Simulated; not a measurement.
The system is Hg2C (model cell, started as cuprite), space group Pn-3m.

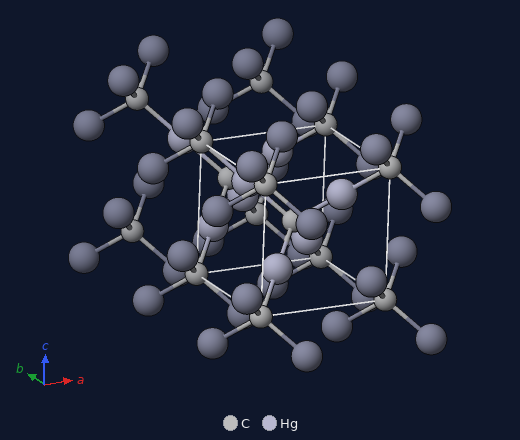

The structure (carbon light grey, mercury light grey). 1×2×1 cells are drawn. Some periodic images of atoms are drawn too.

It takes space group Pn-3m (No. 224, cubic). Conventional cell: a = 4.882 Å, b = 4.882 Å, c = 4.882 Å, α = 90.00°, β = 90.00°, γ = 90.00°. C has 4 Hg at 2.11 Å nearest. Hg has 2 C at 2.11 Å nearest. Farther neighbours are not listed.

```xyz
6
Lattice="4.8824 0.0000 0.0000 0.0000 4.8824 0.0000 0.0000 0.0000 4.8824" Properties=species:S:1:pos:R:3 pbc="T T T"
C     0.0000    0.0000    0.0000
C     2.4412    2.4412    2.4412
Hg    1.2206    1.2206    1.2206
Hg    3.6618    3.6618    1.2206
Hg    3.6618    1.2206    3.6618
Hg    1.2206    3.6618    3.6618
```

Level of theory: DFT PBEsol, scalar-relativistic, plane waves, PAW. Run with cutoff 420 eV, 6×6×6 k-mesh, 2×2×2 q-mesh, fixed occupations. The program warns that the interpolation holds no quadrupole term, so branches close to Γ can be off in this crystal. Spin-orbit coupling is left out, which can matter for the heavy elements here. The starting cell was built on a prototype and not taken from a measurement, so the phase need not exist.

Interpolated from a 2×2×2 q mesh, with the LO-TO term (at Γ the limit along the path; where Γ stands inside the path, tables give the limit on arrival).

**Question.** What does the calculation give for the phonon branches?

With 6 atoms in the cell there are 18 branches, three of them acoustic and zero at Γ. The masses differ by a factor of 16.7 (Hg against C): the 6 top branches, three for each C, split off, and on this path no mode lies between 191 and 541 cm⁻¹. The highest branch reaches 659 cm⁻¹ on this path, at Γ. No branch goes imaginary on this path.

The phonon branches at the labelled points (cm⁻¹):

```
    point  branch 1  branch 2  branch 3  branch 4  branch 15  branch 16  branch 17  branch 18
        Γ         0         0         0        53        551        640        640        659
        X        38        38        68        68        592        592        612        612
        M        34        34        72        72        591        591        602        602
        Γ         0         0         0        53        551        640        640        659
        R        39        39        39        50        541        650        650        650
        X        38        38        68        68        592        592        612        612
jump to R        39        39        39        50        541        650        650        650
        M        34        34        72        72        591        591        602        602
```

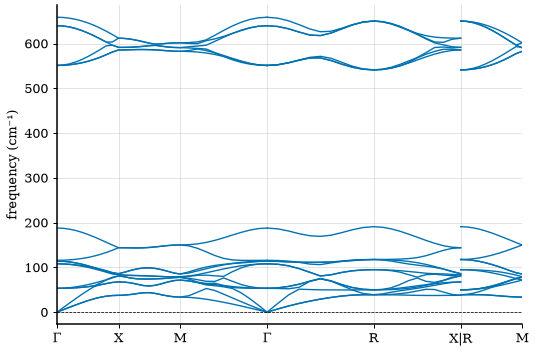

Phonon branches along the path.

The run (DFPT phonons, PBEsol, Hg2C, 6 atoms, k-mesh 6×6×6, cutoff 420 eV, q-mesh 2×2×2) took 70 s on 8 threads of Arm Neoverse V2, shared host.

[Logs are printed without paths, hosts, clocks, repeated set-up lines and the standing remarks that a program may print on its own settings, such as how far it seeks lower states.]

[Hosts, paths, dates, database ids (printed as entryN), source tags and the programs' standing remarks are cut or masked in the printed files.]
